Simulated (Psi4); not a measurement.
# CS (charge +1): single-point calculation

The run: single-point calculation of CS (carbon monosulfide), charge +1, multiplicity 2. Method and program: MP3/cc-pVTZ, UHF (Psi4 1.11).

The run did not end well. The geometry is that of the parent species in another charge or spin state.

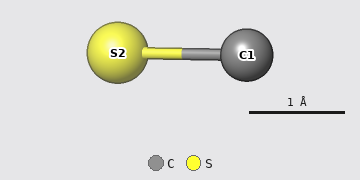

*The input geometry (ball-and-stick view, seen at a tilt; atoms are numbered from 1 in the order of the input).*

Bond lengths as drawn: C–S 1.53 Å.

**What the run reported**

| quantity | value |
| --- | --- |
| outcome | not converged |
| hardware | 1 thread of AMD EPYC (Zen 5), 32 GiB of memory available, shared host |
| wall time | 2.6 s |
| peak memory | 0.4 GiB |

**What went wrong**

The run did not converge: “Could not converge SCF iterations in 150 iterations.” Its last values are not results.

**The input (job.in)**
```
memory 1600 MB

molecule system {
  1 2
  C      0.00000000     0.00000000     0.00000000
  S      0.00000000     0.00000000     2.90061811
  units au
  symmetry c1
  no_reorient
  no_com
}

set globals {
  reference          uhf
  puream             true
  e_convergence      1e-09
  d_convergence      1e-06
  scf_type           pk
  num_frozen_docc    6
  maxiter            150
  mp_type            conv
  damping_percentage 30
  guess              sap
}

energy("mp3/cc-pVTZ")
```

Launch command:
```bash
psi4 -n 1 job.in job.out
```

**Log**
```
Psi4 1.11 release

   => Loading Basis Set <=

    Name: CC-PVTZ
    Role: ORBITAL
    Keyword: BASIS

         ---------------------------------------------------------
                                   SCF
                              UHF Reference
                        1 Threads,   1525 MiB Core
         ---------------------------------------------------------

  ==> Geometry <==

    Molecular point group: c1
    Full point group: C_inf_v

    Geometry (in Bohr), charge = 1, multiplicity = 2:

       Center              X                  Y                   Z               Mass
    ------------   -----------------  -----------------  -----------------  -----------------
         C            0.000000000000     0.000000000000     0.000000000000    12.000000000000
         S            0.000000000000     0.000000000000     2.900618110000    31.972071174400

  Running in c1 symmetry.

  Rotational constants: A = ************  B =      0.22379  C =      0.22379 [cm^-1]
  Rotational constants: A = ************  B =   6709.08130  C =   6709.08130 [MHz]
  Nuclear repulsion =   33.096394064780903

  Charge       = 1
  Multiplicity = 2
  Electrons    = 21
  Nalpha       = 11
  Nbeta        = 10

  ==> Algorithm <==

  SCF Algorithm Type is PK.
  DIIS enabled.
  MOM disabled.
  Fractional occupation disabled.
  Guess Type is SAP.
  Energy threshold   = 1.00e-09
  Density threshold  = 1.00e-06
  Integral threshold = 1.00e-12

  ==> Primary Basis <==

  Basis Set: CC-PVTZ
    Blend: CC-PVTZ
    Number of shells: 22
    Number of basis functions: 64
    Number of Cartesian functions: 74
    Spherical Harmonics?: true
    Max angular momentum: 3

  ==> Integral Setup <==

  Using in-core PK algorithm.
   Calculation information:
      Number of atoms:                   2
      Number of AO shells:              22
      Number of primitives:             86
      Number of atomic orbitals:        74
      Number of basis functions:        64

      Integral cutoff                 1.00e-12
      Number of threads:                 1

  Performing in-core PK
  Using 4328480 doubles for integral storage.
  We computed 32131 shell quartets total.
  Whereas there are 32131 unique shell quartets.

  ==> DiskJK: Disk-Based J/K Matrices <==

    J tasked:                  Yes
    K tasked:                  Yes
    wK tasked:                  No
    Memory [MiB]:             1144
    Schwarz Cutoff:          1E-12

  Minimum eigenvalue in the overlap matrix is 1.7079647862E-03.
  Reciprocal condition number of the overlap matrix is 4.3201613790E-04.
    Using symmetric orthogonalization.

  ==> Pre-Iterations <==

  ==> SAP guess <==

   => Molecular Quadrature <=

    Radial Scheme          =       TREUTLER
    Pruning Scheme         =           NONE
    Nuclear Scheme         =       TREUTLER

    Blocking Scheme        =         OCTREE
    BS radius alpha        =              1
    Pruning alpha          =              1
    Radial Points          =             75
    Spherical Points       =            302
    Total Points           =          42176
    Total Blocks           =            382
    Max Points             =            256
    Max Functions          =             64
    Weights Tolerance      =       1.00E-15

   -------------------------------------------------------
    Irrep   Nso     Nmo     Nalpha   Nbeta   Ndocc  Nsocc
   -------------------------------------------------------
     A         64      64      11      10      10       1
   -------------------------------------------------------
    Total      64      64      11      10      10       1
   -------------------------------------------------------

  ==> Iterations <==

                        Total Energy        Delta E     RMS |[F,P]|

   @UHF iter   1:  -434.64870291227686   -4.34649e+02   1.32129e-02 DIIS/ADIIS
   @UHF iter   2:  -434.73048558155165   -8.17827e-02   9.71030e-03 DIIS/ADIIS/DAMP=30%
   @UHF iter   3:  -435.25452383605483   -5.24038e-01   1.31208e-03 DIIS/ADIIS/DAMP=30%
   @UHF iter   4:  -434.87700535665977    3.77518e-01   2.24832e-03 DIIS/ADIIS/DAMP=30%
   @UHF iter   5:  -435.00283751494226   -1.25832e-01   9.26320e-04 DIIS/ADIIS/DAMP=30%
   @UHF iter   6:  -434.97662076514871    2.62167e-02   7.18320e-04 DIIS/ADIIS/DAMP=30%
   @UHF iter   7:  -434.96142226961570    1.51985e-02   4.45360e-04 DIIS/ADIIS/DAMP=30%
   @UHF iter   8:  -434.97003801600187   -8.61575e-03   4.04464e-04 DIIS/ADIIS/DAMP=30%
   @UHF iter   9:  -434.96606018683821    3.97783e-03   3.20684e-04 DIIS/ADIIS/DAMP=30%
   @UHF iter  10:  -434.96947782162590   -3.41763e-03   6.04072e-05 DIIS/DAMP=30%
[... 130 lines of further cycles ...]
   @UHF iter 141:  -434.95584699439007   -5.54431e-04   3.45698e-04 DIIS/ADIIS/DAMP=30%
   @UHF iter 142:  -434.95627334424591   -4.26350e-04   2.55669e-04 DIIS/ADIIS/DAMP=30%
   @UHF iter 143:  -434.95667330542722   -3.99961e-04   3.10883e-04 DIIS/ADIIS/DAMP=30%
   @UHF iter 144:  -434.95679286603206   -1.19561e-04   2.72940e-04 DIIS/ADIIS/DAMP=30%
   @UHF iter 145:  -434.95671030641330    8.25596e-05   2.81584e-04 DIIS/ADIIS/DAMP=30%
   @UHF iter 146:  -434.95659940403425    1.10902e-04   2.51912e-04 DIIS/ADIIS/DAMP=30%
   @UHF iter 147:  -434.95612868428634    4.70720e-04   2.25614e-04 DIIS/ADIIS/DAMP=30%
   @UHF iter 148:  -434.95624703334954   -1.18349e-04   2.91025e-04 DIIS/ADIIS/DAMP=30%
   @UHF iter 149:  -434.95675407854407   -5.07045e-04   4.45691e-04 DIIS/ADIIS/DAMP=30%
   @UHF iter 150:  -434.95646133515015    2.92743e-04   2.46052e-04 DIIS/ADIIS/DAMP=30%

PsiException: Could not converge SCF iterations in 150 iterations.

  Failed to converge.

psi4.driver.p4util.exceptions.SCFConvergenceError: Could not converge SCF iterations in 150 iterations.

Printing out the relevant lines from the Psithon --> Python processed input file:
    core.set_global_option("NUM_FROZEN_DOCC", 6)
    core.set_global_option("MAXITER", 150)
    core.set_global_option("MP_TYPE", "conv")
    core.set_global_option("DAMPING_PERCENTAGE", 30)
    core.set_global_option("GUESS", "sap")
--> energy("mp3/cc-pVTZ")

!-------------------------------------------------------!
!                                                       !
!  Could not converge SCF iterations in 150 iterations. !
!                                                       !
!-------------------------------------------------------!

    Psi4 run time: 0:00:02.00
```
